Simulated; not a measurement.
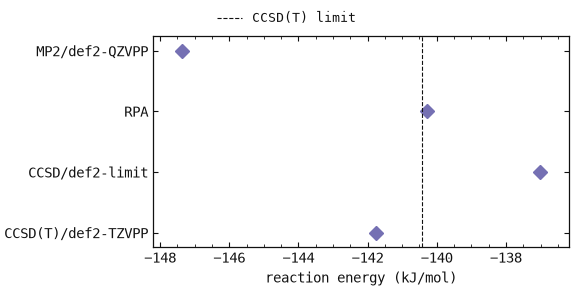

Electronic reaction energy of C₃H₈Si (CC[Si]C) [singlet] + C₂H₇N (CNC) → C₃H₉NSi (C[Si]N(C)C) [singlet] + C₂H₆ (CC) (SMILES in brackets) at several levels (functionals in def2-TZVPP unless a basis is named), isolated molecules at PBE0-D4 triple-zeta geometries, minima by their frequencies, no zero-point or thermal terms. The line is frozen-core CCSD(T) at the basis limit (MP2 extrapolated from triple and quadruple zeta, plus CCSD(T) less MP2 in a smaller set). RPA holds a correlation term that converges slowly with the basis, so part of the distance to the limit is basis error. The distance of MP2/def2-QZVPP and CCSD(T)/def2-TZVPP to the limit includes basis error.

> Which level comes closest to the line (CCSD(T) limit), and which misses most?

Closest RPA (−140.3 kJ/mol), against −140.4 kJ/mol; farthest MP2/def2-QZVPP (−147.4 kJ/mol).

> Give the values.

| level | kJ/mol | less CCSD(T) limit |
| --- | --- | --- |
| MP2/def2-QZVPP | −147.4 | −6.9 |
| RPA | −140.3 | 0.2 |
| CCSD/def2-limit | −137.0 | 3.4 |
| CCSD(T)/def2-TZVPP | −141.8 | −1.3 |
| CCSD(T) limit | −140.4 | 0.0 |

Note: one conformer of each flexible molecule.
